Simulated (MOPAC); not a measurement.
# Property calculation of C2H2AlFO

System: C2H2AlFO, SMILES [OH][Al]1[CH]=[C]1F.
Method: PM7, closed shell, dispersion built in, COSMO solvent ethanol (MOPAC 23.2.5).

The atoms were displaced at random from an optimised geometry.

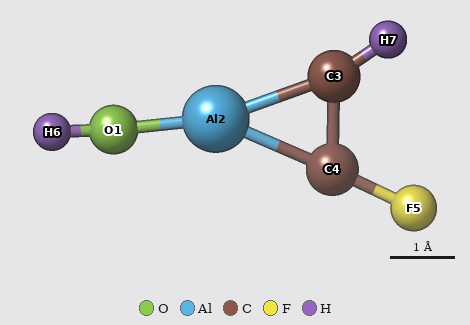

**Figure 1.** The structure as given in the input (ball-and-stick view, seen at a tilt; atoms are numbered from 1 in the order of the input). Sticks mark near contacts.

Input file (job.mop):
```
PM7 MULLIK 1SCF BONDS EPS=24.9 BONDS AUX(PRECISION=6) THREADS=1
C2H2AlFO properties

O
Al 1 r2
C 2 r3 1 a3
C 3 r4 2 a4 1 d4
F 4 r5 3 a5 2 d5
H 1 r6 4 a6 5 d6
H 3 r7 4 a7 5 d7

r2 1.614849
r3 1.976096
a3 166.182070
r4 1.484231
a4 69.173760
d4 -175.086220
r5 1.415063
a5 114.297090
d5 -175.920900
r6 0.977141
a6 166.200360
d6 23.580290
r7 1.035707
a7 125.800350
d7 0.984290
```

Launch command:
```bash
mopac job.mop
```

Log:
```
MOPAC v23.2.5
PM7 CALCULATION RESULTS

 *  PM7        - The PM7 Hamiltonian to be used
 *  EPS=24.9   - USE COSMO IMPLICIT SOLVATION MODEL
 *  1SCF       - DO 1 SCF AND THEN STOP
 *  THREADS=1  - MULTI-THREADING NOT USED
 *  AUX        - OUTPUT AUXILIARY INFORMATION
 *  BONDS      - FINAL BOND-ORDER MATRIX TO BE PRINTED
 *  MULLIK     - THE MULLIKEN ANALYSIS TO BE PERFORMED
PM7 MULLIK 1SCF BONDS EPS=24.9 BONDS AUX(PRECISION=6) THREADS=1 SYMMETRY
 C2H2AlFO properties

  ATOM    CHEMICAL      BOND LENGTH      BOND ANGLE     TWIST ANGLE
 NUMBER    SYMBOL       (ANGSTROMS)      (DEGREES)       (DEGREES)
   (I)                     NA:I           NB:NA:I       NC:NB:NA:I       NA    NB    NC
     1       O          0.00000000       0.0000000       0.0000000        0     0     0
     2      Al          1.61484900  *    0.0000000       0.0000000        1     0     0
     3       C          1.97609600  *  166.1820700  *    0.0000000        2     1     0
     4       C          1.48423100  *   69.1737600  * -175.0862200  *     3     2     1
     5       F          1.41506300  *  114.2970900  * -175.9209000  *     4     3     2
     6       H          0.97714100  *  166.2003600  *   23.5802900  *     1     4     5
     7       H          1.03570700  *  125.8003500  *    0.9842900  *     3     4     5

          CARTESIAN COORDINATES

    NO.       ATOM           X           Y           Z

     1         O          0.0000      0.0000      0.0000
     2        Al          1.6148      0.0000      0.0000
     3         C          3.5338      0.4720      0.0000
     4         C          3.3514     -0.9962     -0.1188
     5         F          4.5582     -1.7351     -0.1132
     6         H         -0.9616      0.0790      0.1547
     7         H          4.4414      0.9662      0.0681

           Empirical Formula: C2 H2 O Al F  =     7 atoms

      MOLECULAR POINT GROUP   :   C1

      RHF CALCULATION, NO. OF DOUBLY OCCUPIED LEVELS = 13

 -------------------------------------------------------------------------------
 PM7 MULLIK 1SCF BONDS EPS=24.9 BONDS AUX(PRECISION=6) THREADS=1 SYMMETRY
 C2H2AlFO properties

     1SCF WAS SPECIFIED, SO BFGS WAS NOT USED
     SCF FIELD WAS ACHIEVED

                              PM7 CALCULATION

          FINAL HEAT OF FORMATION =        -57.71697 KCAL/MOL =    -241.48778 KJ/MOL
          VAN DER WAALS AREA      =        118.87 SQUARE ANGSTROMS

          DIELECTRIC ENERGY       =         -0.42645 EV
          COSMO AREA              =        118.87 SQUARE ANGSTROMS
          COSMO VOLUME            =        105.66 CUBIC ANGSTROMS

          IONIZATION POTENTIAL    =         10.319571 EV
          HOMO LUMO ENERGIES (EV) =        -10.320  0.633
          NO. OF FILLED LEVELS    =         13
          MOLECULAR WEIGHT        =         88.0171         POINT GROUP:  C1

          MOLECULAR DIMENSIONS (Angstroms)

            Atom       Atom       Distance
            H     6    F     5     5.81647
            H     7    F     5     2.53355
            H     6    O     1     0.12333

          SCF CALCULATIONS        =          2

          WALL-CLOCK TIME         =      0.020 SECONDS
          COMPUTATION TIME        =      0.019 SECONDS

  ATOM    CHEMICAL      BOND LENGTH      BOND ANGLE     TWIST ANGLE
 NUMBER    SYMBOL       (ANGSTROMS)      (DEGREES)       (DEGREES)
   (I)                     NA:I           NB:NA:I       NC:NB:NA:I       NA    NB    NC
     1       O          0.00000000       0.0000000       0.0000000        0     0     0
     2      Al          1.61484900  *    0.0000000       0.0000000        1     0     0
     3       C          1.97609600  *  166.1820700  *    0.0000000        2     1     0
     4       C          1.48423100  *   69.1737600  * -175.0862200  *     3     2     1
     5       F          1.41506300  *  114.2970900  * -175.9209000  *     4     3     2
     6       H          0.97714100  *  166.2003600  *   23.5802900  *     1     4     5
     7       H          1.03570700  *  125.8003500  *    0.9842900  *     3     4     5

                             CARTESIAN COORDINATES

   1    O        0.000000000     0.000000000     0.000000000
   2   Al        1.614849000     0.000000000     0.000000000
   3    C        3.533755964     0.471965533     0.000000000
   4    C        3.351442321    -0.996224991    -0.118827536
   5    F        4.558241066    -1.735148927    -0.113214892
   6    H       -0.961585151     0.078975019     0.154665694
   7    H        4.441369359     0.966215727     0.068144407

           Empirical Formula: C2 H2 O Al F  =     7 atoms

      MOLECULAR POINT GROUP   :   C1

                  EIGENVALUES
 -39.59266 -30.78085 -25.85518 -18.91598 -18.52652 -16.10779 -15.79216 -15.71220
 -15.19748 -15.03594 -11.56239 -10.37179 -10.31957   0.63345   1.03135   1.28591
   2.20220   3.07956   3.50913   5.19749   5.66752   7.28211  16.60053  16.77993
  18.62709  20.08383  22.42246

              NET ATOMIC CHARGES AND DIPOLE CONTRIBUTIONS

  ATOM NO.   TYPE          CHARGE      No. of ELECS.   s-Pop       p-Pop       d-Pop
    1          O          -0.440280        6.4403     1.57830     4.86198
    2         Al           0.434383        2.5656     0.17651     1.56199     0.82712
    3          C          -0.368667        4.3687     1.14098     3.22769
    4          C           0.107025        3.8930     1.24759     2.64538
    5          F          -0.291002        7.2910     1.97408     5.31692
    6          H           0.434051        0.5659     0.56595
    7          H           0.124491        0.8755     0.87551
 DIPOLE           X         Y         Z       TOTAL
 POINT-CHG.    -6.886     1.820     0.460     7.137
 HYBRID         0.003     0.478     0.194     0.516
 SUM           -6.883     2.298     0.654     7.286

          ATOMIC ORBITAL ELECTRON POPULATIONS

     Atom    s        px        py        pz      x^2-y^2     xz        z^2       yz        xy
    1  O   1.57830   1.43602   1.71374   1.71221
    2 Al   0.17651   0.63600   0.50641   0.41958   0.20572   0.22685   0.09529   0.00249   0.29678
    3  C   1.14098   1.24557   1.09034   0.89178
    4  C   1.24759   0.96221   0.91495   0.76823
    5  F   1.97408   1.52117   1.82303   1.97272
    6  H   0.56595
    7  H   0.87551

          BONDING CONTRIBUTION OF EACH M.O.

  0.1510  1.3165  1.9965  1.6315  1.6128  1.6956  0.3448  0.1802  0.8534  1.1266
  1.7038  2.2160  1.6850 -1.1481 -1.6425 -1.4853 -0.6952 -1.5568 -1.7149 -1.6820
 -1.8572 -1.9589 -0.1030 -0.0365 -0.6965 -0.9903 -0.9463

            (VALENCIES)   BOND ORDERS

     1  O     (2.447)     2 Al 1.605     6  H 0.805     3  C 0.021     4  C 0.016

     2 Al     (3.939)     1  O 1.605     3  C 1.225     4  C 1.074     5  F 0.027

     3  C     (3.811)     4  C 1.559     2 Al 1.225     7  H 0.976     5  F 0.029     1  O 0.021

     4  C     (3.557)     3  C 1.559     2 Al 1.074     5  F 0.904     1  O 0.016

     5  F     (0.963)     4  C 0.904     3  C 0.029     2 Al 0.027

     6  H     (0.812)     1  O 0.805

     7  H     (0.985)     3  C 0.976

           MULLIKEN POPULATION ANALYSIS

        MULLIKEN POPULATIONS AND CHARGES

      NO.  ATOM   POPULATION      CHARGE
        1    O     6.564807     -0.564807
        2   Al     2.143313      0.856687
        3    C     4.569927     -0.569927
        4    C     4.044259     -0.044259
        5    F     7.304118     -0.304118
        6    H     0.536850      0.463150
        7    H     0.836726      0.163274

 *                    *
 * JOB ENDED NORMALLY *
 *                    *

 TOTAL JOB TIME:             0.03 SECONDS

 == MOPAC DONE ==
```

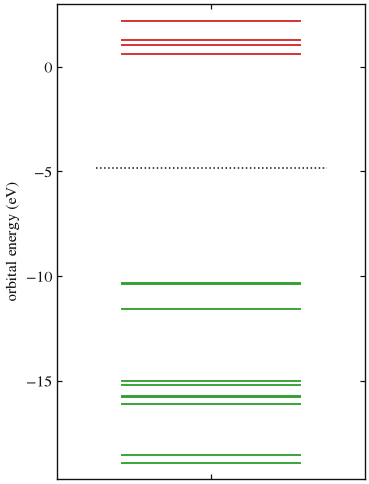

**Figure 2.** Orbital energies near the frontier; the dotted line parts filled from empty levels, and levels within 0.02 eV of each other stand side by side. Highest filled −10.32 eV, lowest empty 0.63 eV, 10.95 eV apart.

Key numbers:

```tsv
quantity	value
outcome	converged
heat of formation	−57.72 kcal/mol
basis functions	27
HOMO	−10.32 eV
LUMO	0.63 eV
dipole moment	7.29 D
hardware	1 thread of Arm Neoverse N1, 90 GiB of memory available, shared host
peak memory	0.12 GiB
```

MOPAC's energies along a path are heats of formation.
